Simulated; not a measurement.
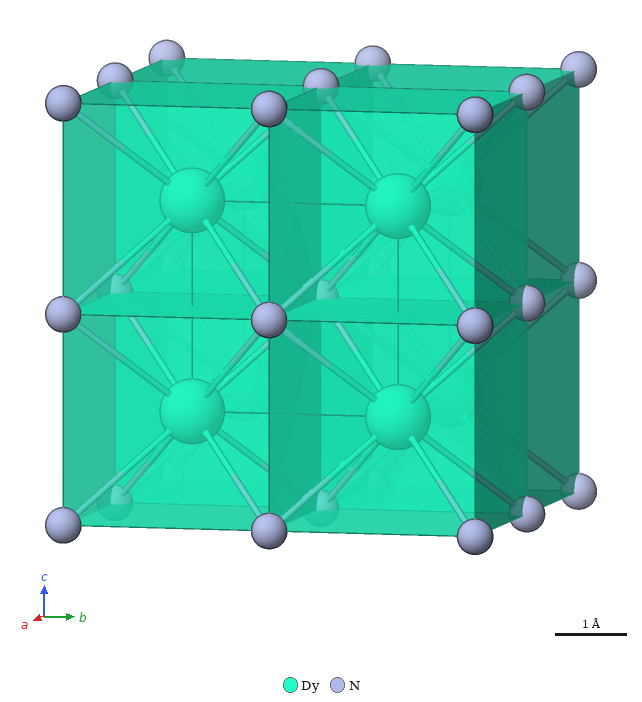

**Figure 1.** The structure (polyhedral view of the cell of the calculation, seen slightly off an axis; polyhedra are completed across the faces of the cell). An atom can appear more than once, as a periodic image.

# Run report: DyN, single-point calculation

DyN (Pm-3m, 2 atoms in the cell), computed with DFT PBE+U, scalar-relativistic, plane waves, PAW, Ueff = 6 eV on Dy f, no spin polarisation.

The structure was built on a prototype by a generator; it need not be a known phase. It belongs to a series of runs on one base structure; here: no spin polarisation.

Input file:
```yaml
crystal:
  lattice:
    - [3.0016245777, 0.0, 0.0]
    - [0.0, 3.0016245777, 0.0]
    - [0.0, 0.0, 3.0016245777]
  atoms:
    - { symbol: Dy, position: [0.0, 0.0, 0.0] }
    - { symbol: "N", position: [0.5, 0.5, 0.5] }
basis:
  ecutwfc: 420
  ecutrho_ratio: 4
kpoints:
  mp_grid: { grid: [10, 10, 10] }
hamiltonian:
  xc: pbe
  hubbard: { sites: [{ species: Dy, l: f, u_eff: 6.0 }] }
scf:
  occupations: { method: gaussian, width: 0.05 }
output:
  forces: true
  stress: true
  eigenvalues: true
  populations: true
  hubbard: { sites: [{ species: Dy, l: f }] }
```

Launched with:
```bash
dft run input.yaml --threads 2 --pin off --max-ram 2662MiB --backend cpu --events-out ev --progress --plain --runs-dir out
```

Log:
```
Dy: projections on atomic orbitals take those of the free atom [Kr 4d10] 4f10 5s2 5p6 5d0 6s2, of charge +0.00 (hamiltonian.pseudopotentials.projection_atoms); the dataset's partial waves leave at most 3.1e-4 of an orbital's norm unspanned inside its sphere
N: projections on atomic orbitals take those of the free atom [He] 2s2 2p3, of charge +0.00 (hamiltonian.pseudopotentials.projection_atoms); the dataset's partial waves leave at most 9.3e-9 of an orbital's norm unspanned inside its sphere
band count auto-derived: 18, from the close of a first SCF at 17 (N_el = 25.0; filled up to band 13; 17 by the electrons, moments and atoms)
Engine: dft, aarch64-unknown-linux-gnu
Pseudopotentials: kind: paw
Pseudopotential: Dy, paw, valence charge 20, recommended cutoff 420 eV (normal), Dy.paw
Pseudopotential: N, paw, valence charge 5, recommended cutoff 420 eV (normal), N.paw
Functional definition: PBE
  parameter kappa = 0.804
  parameter beta = 0.06672455060314922
  exchange = pbe_x(kappa = kappa, mu = beta*pi^2/3)
  correlation = pbe_c(beta = beta)
Crystal: 2 atoms, lattice volume = 27.044 Å³
Basis set: ecut = 420 eV, 515 PW (Γ), exchange–correlation on 48×48×48 points (8 copies of the dense FFT grid, shifted against one another)
Bands: 17, of which v1, the nominal top of the filled ones, is band 13 counted from 1 (12 counted from 0)
Symmetry: 48 space group operations
Space group: Pm-3m (ITA 221), of the structure as read, at distance tolerance 3.0e-5 Å
k-points: 56 of 1000
Non-local potential: Dy, projectors of the file, l = 0: 3, l = 1: 2, l = 2: 2, l = 3: 3
Non-local potential: N, projectors of the file, l = 0: 2, l = 1: 2, l = 2: 1
PAW form: soft (Blöchl's): semilocal exchange-correlation on the pseudo side does not see the compensation charge
PAW one-centre angular grid: Dy, 590 points (default); XC on 64 Gauss nodes
PAW one-centre angular grid: N, 110 points (default); XC on 64 Gauss nodes
Initial density: superposition of atomic densities (chi_scale 0.1, normalization cell, long waves kept (reshape's long-wave potential 0.00 eV rms))
Initial wavefunctions: pseudopotential atomic-orbital guess
Functional: x = pbe(κ = 0.804, μ = 0.2195149727645171), c = pbe(β = 0.06672455060314922)
SCF iter   1: F=—  HF=-10979.013030 eV  |F-HF|=—  |Δ(HF+E_count)|=         —  Δρ=3.49e-1  dr2=3.31e1  ethr=3.10e-3  ⟨swp⟩=5.7  Hψ=4205  notcnv=0
preconditioner: auto → none  [metal: Δε(μ)=0.004 eV  Ē_g=9.327 eV  σ=0.050 eV  W_gap=0.04  n_scr=6 (ndim 8)  ℏωp=34.2 eV  f_vac=0.000  D(μ)=17.19/eV (n_scr^D=586)  sad-step TF]
SCF iter   2: F=—  HF=-11000.480777 eV  |F-HF|=—  |Δ(HF+E_count)|=    2.15e1  Δρ=1.08e0  dr2=2.28e2  ethr=3.10e-3  ⟨swp⟩=5.6  Hψ=3534  notcnv=0  defer=12  recentre
SCF iter   3: F=—  HF=-10978.774321 eV  |F-HF|=—  |Δ(HF+E_count)|=    2.17e1  Δρ=1.50e-1  dr2=5.88e0  ethr=3.10e-3  ⟨swp⟩=4.8  Hψ=3148  notcnv=0  defer=23
SCF iter   4: F=—  HF=-10979.007538 eV  |F-HF|=—  |Δ(HF+E_count)|=   2.33e-1  Δρ=1.06e-1  dr2=2.57e0  ethr=3.10e-3  ⟨swp⟩=2.5  Hψ=1597  notcnv=0  defer=2
SCF iter   5: F=—  HF=-10979.577966 eV  |F-HF|=—  |Δ(HF+E_count)|=   5.70e-1  Δρ=8.88e-2  dr2=1.62e0  ethr=3.10e-3  ⟨swp⟩=2.1  Hψ=1321  notcnv=0
SCF iter   6: F=—  HF=-10980.053463 eV  |F-HF|=—  |Δ(HF+E_count)|=   4.75e-1  Δρ=8.21e-2  dr2=1.12e0  ethr=3.10e-3  ⟨swp⟩=2.1  Hψ=1357  notcnv=0
SCF iter   7: F=—  HF=-10981.377039 eV  |F-HF|=—  |Δ(HF+E_count)|=    1.32e0  Δρ=3.65e-1  dr2=3.62e1  ethr=3.10e-3  ⟨swp⟩=3.7  Hψ=2085  notcnv=0  defer=3  recentre
SCF iter   8: F=—  HF=-10981.238413 eV  |F-HF|=—  |Δ(HF+E_count)|=   1.39e-1  Δρ=3.43e-1  dr2=3.24e1  ethr=3.10e-3  ⟨swp⟩=1.7  Hψ=1446  notcnv=0  defer=1
SCF iter   9: F=—  HF=-10980.758340 eV  |F-HF|=—  |Δ(HF+E_count)|=   4.80e-1  Δρ=1.39e-1  dr2=5.11e0  ethr=3.10e-3  ⟨swp⟩=3.8  Hψ=2341  notcnv=0  defer=4
SCF iter  10: F=—  HF=-10980.663381 eV  |F-HF|=—  |Δ(HF+E_count)|=   9.50e-2  Δρ=1.04e-1  dr2=2.70e0  ethr=3.10e-3  ⟨swp⟩=2.2  Hψ=1571  notcnv=0  defer=1
SCF iter  11: F=—  HF=-10980.625487 eV  |F-HF|=—  |Δ(HF+E_count)|=   3.79e-2  Δρ=8.48e-2  dr2=1.77e0  ethr=3.10e-3  ⟨swp⟩=2.0  Hψ=1024  notcnv=0  defer=1
SCF iter  12: F=—  HF=-10980.566201 eV  |F-HF|=—  |Δ(HF+E_count)|=   5.93e-2  Δρ=3.14e-2  dr2=2.38e-1  ethr=3.10e-3  ⟨swp⟩=2.1  Hψ=1062  notcnv=0  defer=1
SCF iter  13: F=—  HF=-10980.559825 eV  |F-HF|=—  |Δ(HF+E_count)|=   6.38e-3  Δρ=1.07e-2  dr2=3.34e-2  ethr=9.52e-4  ⟨swp⟩=2.0  Hψ=1447  notcnv=0  defer=2
SCF iter  14: F=—  HF=-10980.558618 eV  |F-HF|=—  |Δ(HF+E_count)|=   1.21e-3  Δρ=1.54e-3  dr2=4.57e-4  ethr=1.34e-4  ⟨swp⟩=2.0  Hψ=1101  notcnv=0  defer=2
SCF iter  15: F=—  HF=-10980.558812 eV  |F-HF|=—  |Δ(HF+E_count)|=   1.94e-4  Δρ=5.44e-3  dr2=7.82e-3  ethr=1.83e-6  ⟨swp⟩=2.3  Hψ=1455  notcnv=0  defer=2
SCF iter  16: F=—  HF=-10980.558696 eV  |F-HF|=—  |Δ(HF+E_count)|=   1.15e-4  Δρ=2.70e-3  dr2=1.87e-3  ethr=1.83e-6  ⟨swp⟩=2.6  Hψ=1532  notcnv=0  defer=2
SCF iter  17: F=—  HF=-10980.558663 eV  |F-HF|=—  |Δ(HF+E_count)|=   3.36e-5  Δρ=7.31e-4  dr2=1.38e-4  ethr=1.83e-6  ⟨swp⟩=1.0  Hψ=974  notcnv=0  defer=2
SCF iter  18: F=—  HF=-10980.558661 eV  |F-HF|=—  |Δ(HF+E_count)|=   1.65e-6  Δρ=2.75e-4  dr2=1.88e-5  ethr=5.50e-7  ⟨swp⟩=1.0  Hψ=949  notcnv=0  defer=2
SCF iter  19: F=—  HF=-10980.558661 eV  |F-HF|=—  |Δ(HF+E_count)|=   2.29e-7  Δρ=9.03e-5  dr2=2.04e-6  ethr=7.54e-8  ⟨swp⟩=1.0  Hψ=951  notcnv=0  defer=2
SCF iter  20: F=-10980.558661 eV  HF=-10980.558661 eV  |F-HF|=8.41e-9  |Δ(HF+E_count)|=   1.87e-8  Δρ=4.95e-6  dr2=9.29e-9  ethr=4.00e-10  ⟨swp⟩=5.2  Hψ=4623  notcnv=0
SCF 1, on 17 bands, converged in 20 iterations: F = -10980.558661 eV; the run's SCF on all bands comes behind
  greatest PAW one-centre occupation: 0.994 electrons in one spin orbital (limit 2), on the Dy atom at site 0 (counted from 0), in its partial waves of l = 0
The result of the SCF on 17 bands, without a stress, told ahead of the SCF on all bands, whose result is the run's:
SCF converged after 20 iterations
Free energy (F): -10980.558661 eV
Harris-Foulkes:  -10980.558661 eV  (|F-HF|=8.41e-9)
Internal energy: -10980.520495 eV  (E = F + TS)
E sigma→0 (E₀):  -10980.539578 eV
Entropy (-TS):   -0.038166 eV (-19.083 meV/atom)
Fermi energy:    15.969278 eV
--- Per-component energies (eV) ---
  E_band       = 142.993024
  E_kinetic    = 497.815386
  E_local      = -2990.596935  (includes V_loc(G=0)·N_el)
  E_nonlocal   = 834.095969
  E_hartree    = 1235.616438
  E_xc         = -243.615665
  E_vxc        = -287.535478  (∫ρ·V_xc dr)
  E_hubbard    = 4.697259  (on-site DFT+U / exact-exchange correction)
  E_vhub       = -19.501993  (the Hubbard potential's part of the band-sum identity)
  E_paw        = -7041.415711  (= ΣΔE_a)
  E_vpaw       = -362.512984  (= ΣTr[D̂ρ^β])
  E_aug_tail   = 0.000087  (compensation charges beyond the density's cutoff)
  E_ewald      = -3277.117324
  E_smearing   = -0.038166  (= −TS)
  E_closure    = -0.000000  (closes the sum)
  Σ components = -10980.558661   (vs F -10980.558661, Δ=0.00e0)
--- Forces (eV/Å), atoms counted from 1 ---
  atom   1  Dy     0.00000000    -0.00000000    -0.00000000
  atom   2  N      0.00000000    -0.00000000     0.00000000
  max |Σ_I F_I| component: 1.90e-29 eV/Å
--- Band table (eV; the first three rows and the last of 56) ---
  k-point 0: bands = ["-28.2530", "-3.7267", "-3.7267", "-3.7267", "2.6403", "13.8383", "13.8383", "13.8383", "15.7633", "15.7633", "15.7633", "16.8384", "16.8384", "16.8384", "16.9335", "16.9335", "18.7629"]
  k-point 1: bands = ["-28.2383", "-3.9553", "-3.7074", "-3.7074", "2.8344", "13.7533", "13.8575", "13.8575", "15.7314", "15.7720", "15.7720", "15.8178", "16.7086", "16.7086", "17.0516", "17.9837", "18.7571"]
  k-point 2: bands = ["-28.1992", "-4.4994", "-3.6563", "-3.6563", "3.3099", "13.4546", "13.9165", "13.9165", "14.7344", "15.6662", "15.7920", "15.7920", "16.3632", "16.3632", "17.3564", "18.7422", "19.5526"]
  k-point 55: bands = ["-27.7990", "-4.8685", "-4.8685", "-4.8685", "4.7182", "11.8957", "11.8957", "11.8957", "14.0349", "14.0349", "14.0349", "15.9755", "15.9755", "15.9755", "18.7256", "25.2023", "25.2023"]
Bands: 18, of which v1, the nominal top of the filled ones, is band 13 counted from 1 (12 counted from 0)
Initial density: handed on by an earlier stage of this run
iter 1 solved again at ethr=5.59e-9 eV; its pass at ethr=3.10e-3 eV (dr2=1.40e-6 eV) is discarded
SCF iter   1: F=—  HF=-10980.558661 eV  |F-HF|=—  |Δ(HF+E_count)|=         —  Δρ=5.39e-6  dr2=1.06e-8  ethr=5.59e-9  ⟨swp⟩=4.6  Hψ=8426  notcnv=0
preconditioner: auto → none  [metal: Δε(μ)=0.002 eV  Ē_g=10.931 eV  σ=0.050 eV  W_gap=0.02  n_scr=6 (ndim 8)  ℏωp=34.2 eV  f_vac=0.000  D(μ)=30.53/eV (n_scr^D=1356)]
SCF iter   2: F=—  HF=-10980.558661 eV  |F-HF|=—  |Δ(HF+E_count)|=   6.08e-8  Δρ=1.30e-4  dr2=4.36e-6  ethr=4.26e-11  ⟨swp⟩=7.8  Hψ=5363  notcnv=0
SCF iter   3: F=-10980.558661 eV  HF=-10980.558661 eV  |F-HF|=2.86e-9  |Δ(HF+E_count)|=   9.32e-8  Δρ=3.07e-6  dr2=2.13e-9  ethr=4.26e-11  ⟨swp⟩=3.3  Hψ=4082  notcnv=0
SCF 2 converged in 3 iterations: F = -10980.558661 eV  dr2 = 2.13e-9
```

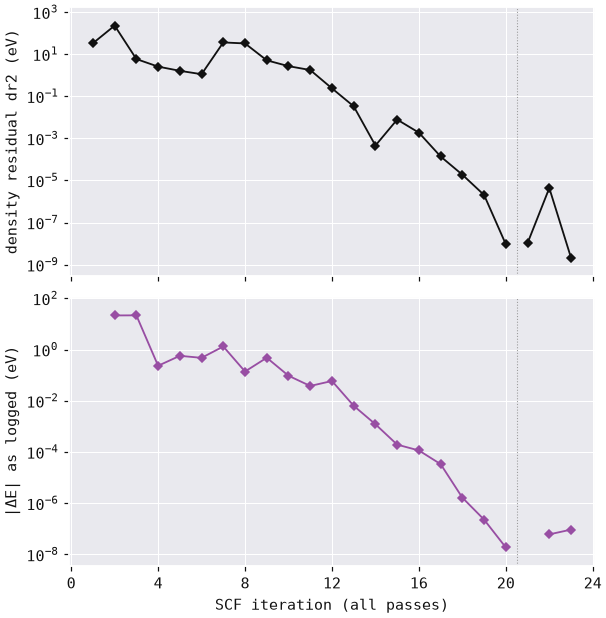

**Figure 2.** Convergence of the self-consistent field: density residual dr2 and size of the energy change against the SCF iteration. The dotted line parts a first SCF on fewer bands from the closing SCF on all bands, which starts from the first one's density. The passes take 20 and 3 iterations.

```
SCF converged after 23 iterations (20 of them on 17 bands)
Free energy (F): -10980.558661 eV
Harris-Foulkes:  -10980.558661 eV  (|F-HF|=2.86e-9)
Internal energy: -10980.520495 eV  (E = F + TS)
E sigma→0 (E₀):  -10980.539578 eV
Entropy (-TS):   -0.038166 eV (-19.083 meV/atom)
Fermi energy:    15.969242 eV
--- Per-component energies (eV) ---
  E_band       = 142.992379
  E_kinetic    = 497.815790
  E_local      = -2990.596012  (includes V_loc(G=0)·N_el)
  E_nonlocal   = 834.095415
  E_hartree    = 1235.615274
  E_xc         = -243.615788
  E_vxc        = -287.535629  (∫ρ·V_xc dr)
  E_hubbard    = 4.697264  (on-site DFT+U / exact-exchange correction)
  E_vhub       = -19.501951  (the Hubbard potential's part of the band-sum identity)
  E_paw        = -7041.415202  (= ΣΔE_a)
  E_vpaw       = -362.512656  (= ΣTr[D̂ρ^β])
  E_aug_tail   = 0.000087  (compensation charges beyond the density's cutoff)
  E_ewald      = -3277.117324
  E_smearing   = -0.038166  (= −TS)
  E_closure    = -0.000000  (closes the sum)
  Σ components = -10980.558661   (vs F -10980.558661, Δ=0.00e0)
--- Forces (eV/Å), atoms counted from 1 ---
  atom   1  Dy    -0.00000000     0.00000000     0.00000000
  atom   2  N      0.00000000    -0.00000000    -0.00000000
  max |Σ_I F_I| component: 1.84e-30 eV/Å
--- Stress (GPa, compression-positive) ---
        1.427957       0.000000       0.000000
        0.000000       1.427957       0.000000
        0.000000       0.000000       1.427957
  P = ⅓ Tr σ = 1.4280 GPa (14.280 kbar)
--- Band table (eV; the first three rows and the last of 56) ---
  k-point 0: bands = ["-28.2530", "-3.7267", "-3.7267", "-3.7267", "2.6403", "13.8382", "13.8382", "13.8382", "15.7632", "15.7632", "15.7632", "16.8383", "16.8383", "16.8383", "16.9335", "16.9335", "18.7628", "21.4255"]
  k-point 1: bands = ["-28.2383", "-3.9553", "-3.7074", "-3.7074", "2.8344", "13.7532", "13.8575", "13.8575", "15.7314", "15.7720", "15.7720", "15.8177", "16.7086", "16.7086", "17.0516", "17.9837", "18.7570", "21.9523"]
  k-point 2: bands = ["-28.1992", "-4.4994", "-3.6563", "-3.6563", "3.3098", "13.4546", "13.9165", "13.9165", "14.7344", "15.6661", "15.7920", "15.7920", "16.3631", "16.3631", "17.3564", "18.7422", "19.5526", "23.1102"]
  k-point 55: bands = ["-27.7990", "-4.8685", "-4.8685", "-4.8685", "4.7182", "11.8956", "11.8956", "11.8956", "14.0348", "14.0348", "14.0348", "15.9755", "15.9755", "15.9755", "18.7255", "25.2022", "25.2022", "25.2022"]
Occupation matrices written to [file]
--- Löwdin populations: 2 sites ---
  site symbol       q [e]
     0     Dy     19.6186
     1      N      5.3557
  spilling = 0.001027 (of n_electrons = 25.000000)
--- Occupation matrices: 1 shell (run DFT+U table (all-electron-ortho-atomic); ε = 6.51e-4) ---
  Dy0 f_4F: site group Oh (m-3m)
  Dy0 f_4F -      Tr n = 4.8161  λ = 0.034 0.606 0.606 0.606 0.989 0.989 0.989  [xyz 1.00 (A2u 1.00) A2u(1.00) | 3× z(x2-y2) 0.33 (T2u 1.00) T2u(1.00) | 3× z3 0.33 (T1u 1.00) T1u(1.00)]
  Tr n, λ and their labels are of the run-group-symmetrised matrices; stabiliser: 96 of 96 elements of G0×{1,Θ} (closed), max defect 4.7e-15 at τ = 1.4e-4
```

File populations.tsv:
```
# site	symbol	l	j	q
# orbitals = lowdin
# n_electrons = 25.000000
# spilling = 0.001027
# projection_atom_Dy: [Kr 4d10] 4f10 5s2 5p6 5d0 6s2
# projection_atom_N: [He] 2s2 2p3
0	Dy	0_5S	-	1.822601
0	Dy	0_6S	-	0.369882
0	Dy	1_5P	-	5.897950
0	Dy	2_5D	-	1.813787
0	Dy	3_4F	-	9.714392
1	N	0_2S	-	1.471242
1	N	1_2P	-	3.884481
```

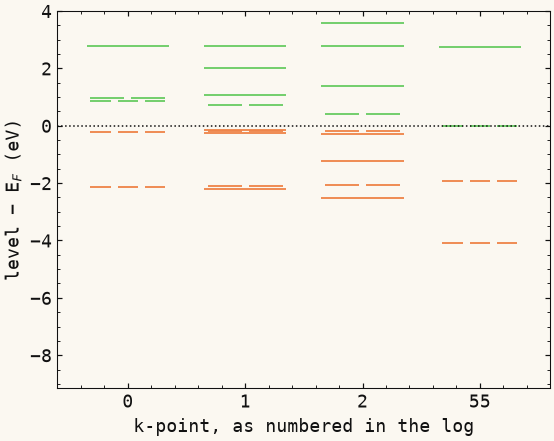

**Figure 3.** Kohn–Sham levels near the Fermi level (dotted) at the few k-points that the log prints; levels within 0.02 eV of each other stand side by side. The system is metallic on the full mesh.

Key numbers:

| quantity | value |
| --- | --- |
| outcome | converged |
| space group (tolerance 0.01 Å) | Pm-3m (221) |
| electrons treated | 25 |
| free energy | −10980.5587 eV |
| Fermi energy | 15.969 eV |
| gap on the k-point mesh | none (metallic) |
| pressure | 1.43 GPa |
| largest force (length of the vector) | under 0.001 eV/Å |
| hardware | 2 threads of Arm Neoverse V2, 24 GiB of memory available, shared host |
| wall time | 4.3 s (CPU time 8 s) |
| peak memory | 0.32 GiB |

The f shell of Dy is treated without spin polarisation or a localised state, so a metallic result may be an artefact of the set-up. DFT+U on an f shell has many self-consistent states, and spin–orbit coupling is left out here.
